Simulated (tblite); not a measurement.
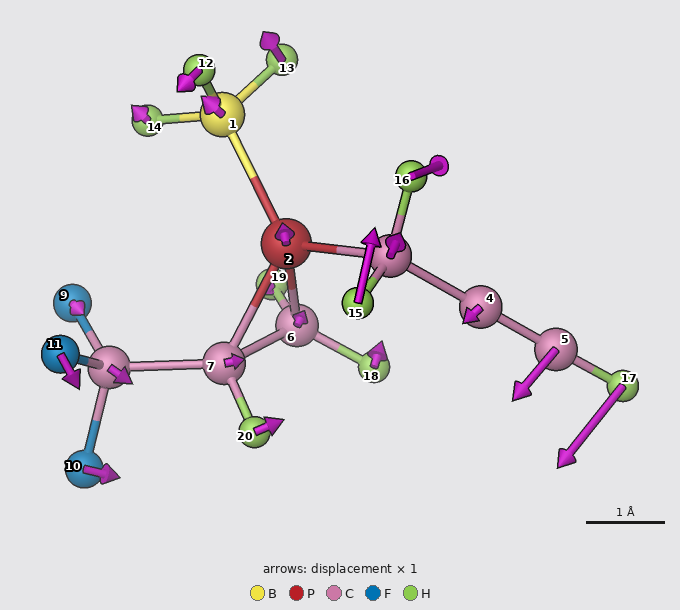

A relaxation of C₆H₉BF₃P. The starting structure is drawn; purple arrows show the displacements, at their true length. The two geometries are superimposed by the best rigid fit.

A ball-and-stick model, seen at a tilt.

The calculation used tblite 0.8.0, GFN2-xTB geometry optimisation, gas phase. 

Question: Atoms of which element are displaced furthest, and by how much?

Answer: Hydrogen: up to 1.49 Å, against 0.94 Å for carbon.

Question: What happened in the run?

Answer: The largest move after the best rigid fit is that of an H atom, 1.49 Å. By element the largest moves are H 1.49 Å, C 0.94 Å, F 0.54 Å, B 0.44 Å, P 0.35 Å. Among the contacts that change: B–P 1.875 → 1.943 Å, C–F 1.410 → 1.349 Å, C–P 1.809 → 1.860 Å, C–P 1.790 → 1.840 Å. Among the angles between lasting bonds that change: B–P–C 114.6° → 131.4°, C–P–C 114.9° → 102.6°, C–P–C 116.1° → 105.1°. Among other motions, torsion angles change about C–P by about 40°. Over 158 geometry steps the energy falls by 0.837 eV.

Run time: the GFN2-xTB geometry optimisation behind this (20 atoms in its input) took 2.4 s of wall time on one thread of Arm Neoverse N1, with a peak memory of 0.18 GiB. The host was shared with other jobs.
